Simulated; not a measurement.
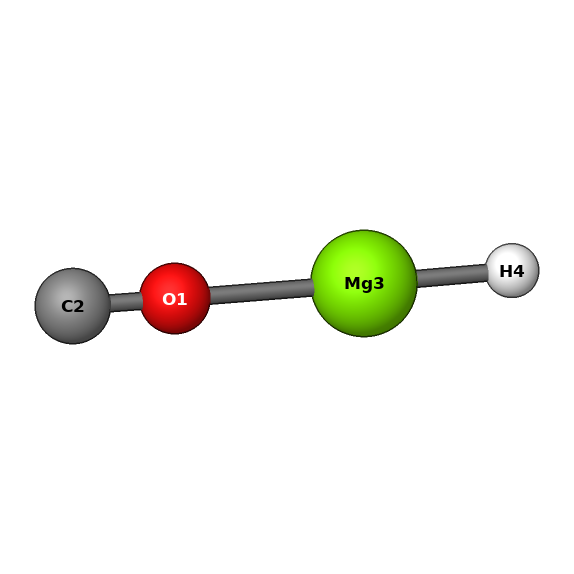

The questions are on Mulliken charges. The species has charge +1 and is a spin singlet. The computed structure is the end point of a PBE0-D4/def2-TZVP optimisation. No frequency run is at hand to confirm it as a minimum. Method: RKS PBE0-D4/def2-TZVP.

List the Mulliken charges.

```
atom  value (e)
  O1      −0.11
  C2       0.27
 Mg3       0.79
  H4       0.05
```

Mulliken values depend strongly on the basis set and can even reverse the polarity of a bond.

Timing: the PBE0-D4/def2-TZVP run behind this (4 atoms in its input) took 5.5 s of wall time on 2 threads of Arm Neoverse V1. The host was shared, so the time is rough. The program was a development build.
